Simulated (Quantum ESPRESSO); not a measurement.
## Electronic structure of PmO in real space

Input file:

```
&CONTROL
  calculation = 'scf'
  prefix = 'pwscf'
  outdir = './tmp'
  pseudo_dir = './pseudo'
  tprnfor = .true.
  disk_io = 'low'
/
&SYSTEM
  ibrav = 0
  nat = 2
  ntyp = 2
  ecutwfc = 55
  ecutrho = 440
  nbnd = 20
  input_dft = 'pz'
  occupations = 'smearing'
  smearing = 'gaussian'
  degauss = 0.00367493
  nspin = 2
  starting_magnetization(1) = 0.2667
  starting_magnetization(2) = 0
  nosym = .true.
/
&ELECTRONS
  conv_thr = 8d-08
  electron_maxstep = 120
  mixing_beta = 0.3
  mixing_ndim = 12
  startingpot = 'file'
  mixing_fixed_ns = 5
/
ATOMIC_SPECIES
Pm   144.9128 Pm.paw.z_15.atompaw.wentzcovitch.v1.2.upf
O     15.9990 O.pbe-n-kjpaw_psl.0.1.UPF
CELL_PARAMETERS angstrom
   0.0000000000    2.3856958200    2.3856958200
   2.3856958200    0.0000000000    2.3856958200
   2.3856958200    2.3856958200    0.0000000000
ATOMIC_POSITIONS crystal
Pm     0.5000000000    0.5000000000    0.5000000000
O      0.0000000000    0.0000000000    0.0000000000
K_POINTS automatic
3 3 3 0 0 0
HUBBARD {ortho-atomic}
U Pm-4f 1.0
J0 Pm-4f 0.8
```

Command:

```sh
OMP_NUM_THREADS=1 pw.x -in start.in > start.out
cp occup.txt tmp/pwscf.save/occup.txt
OMP_NUM_THREADS=1 pw.x -in pw.in > pw.out
OMP_NUM_THREADS=1 pp.x -in pp_density.in > pp_density.out
OMP_NUM_THREADS=1 pp.x -in pp_potential.in > pp_potential.out
OMP_NUM_THREADS=1 pp.x -in pp_spin.in > pp_spin.out
```

Below, planes, directions and counts refer to the conventional cell (a = 4.77 Å, b = 4.77 Å, c = 4.77 Å, α = 90.00°, β = 90.00°, γ = 90.00°).

Space group Fm-3m; a generated structure, not necessarily the stable one; built by placing these elements on a known structure type; spin-polarised.

Theory: Quantum ESPRESSO 7.5, Quantum ESPRESSO Kohn-Sham DFT of a periodic cell, LDA, DFT+U, SSSP 1.3 efficiency PBE.

Core electrons are replaced by pseudopotentials, and the valence fields are smoothed inside the atomic spheres.

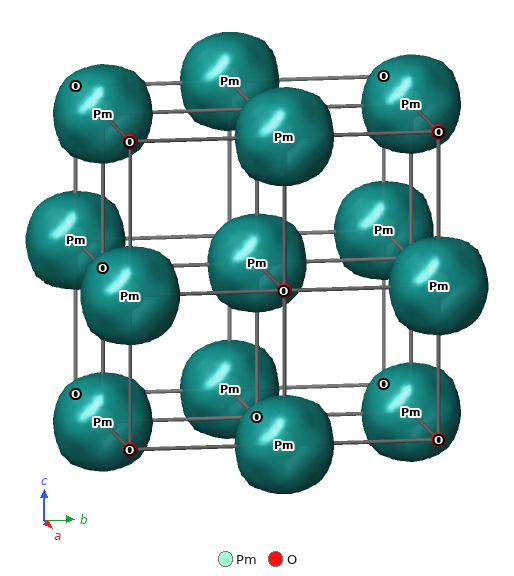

Figure 1. Isosurface of the spin density at +0.6 e/Å³ (teal), seen slightly off an axis. Sticks mark near contacts.

**Where is the spin, and how is it ordered?**

The spin density sits on Pm: +4.2 μB (×4) in one cell of 8 atoms, with smaller moments on O (up to −0.06 μB): parallel moments, as they must be, since the calculation's own cell holds one magnetic site. The cell of the calculation (2 atoms) carries 4.6 μB of net spin moment.

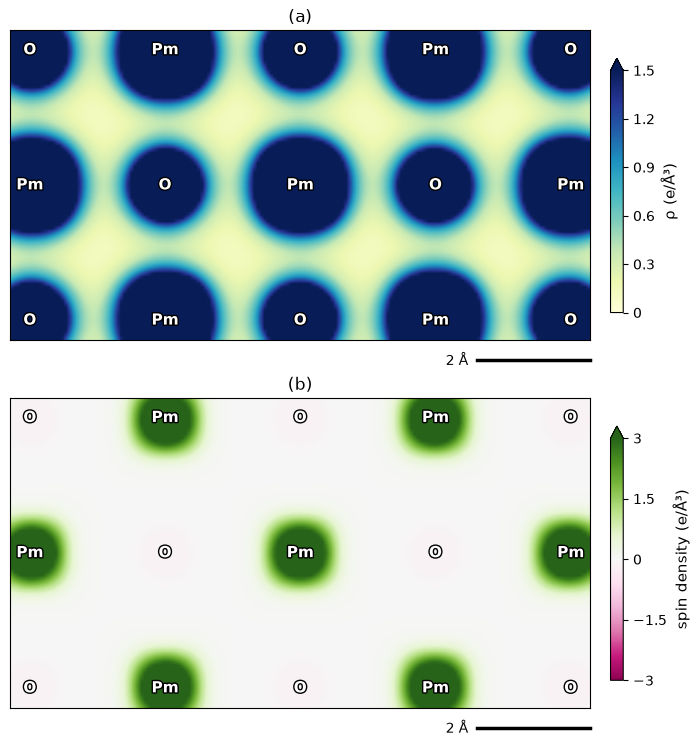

Figure 2. (a) valence pseudo-density; (b) magnetisation density (up minus down) on the (010) plane of the conventional cell.

**Read the bonding off the picture.**

- The section cuts through Pm and O sites.
- Pm–O (2.39 Å): the density is about 0.43 e/Å³ at the midpoint.
- Between the atoms the lowest density in this plane is 0.12 e/Å³.

Run time: the LDA+U single point behind this (2 atoms in its input) took 1.9 min (wall time) on one thread of Arm Neoverse V1. The host was shared with other jobs.
